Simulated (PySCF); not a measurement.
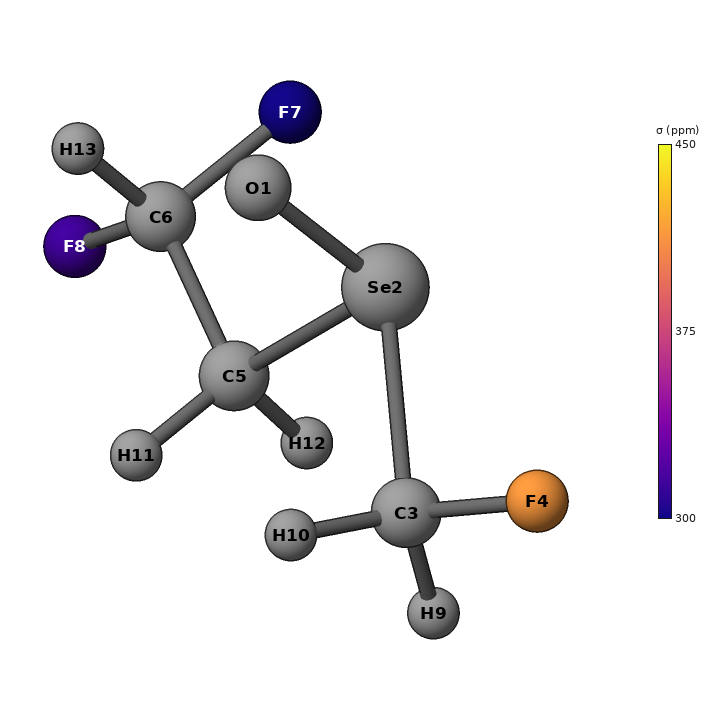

Atoms are coloured by their isotropic NMR shieldings (F only, the others grey). Geometry: an end point of a reaction path computed with GFN2-xTB. Properties computed with GIAO PBE0/pcSseg-1 NMR shielding, non-relativistic, gas phase (PySCF 2.14.0).

List the isotropic NMR shieldings of the F atoms.

```csv
atom,σ (ppm)
F4,414.2
F7,301.2
F8,315.2
```

The PBE0/pcSseg-1 NMR shielding run behind this (13 atoms in its input) took 92 s (wall time) on one thread (processor not recorded).
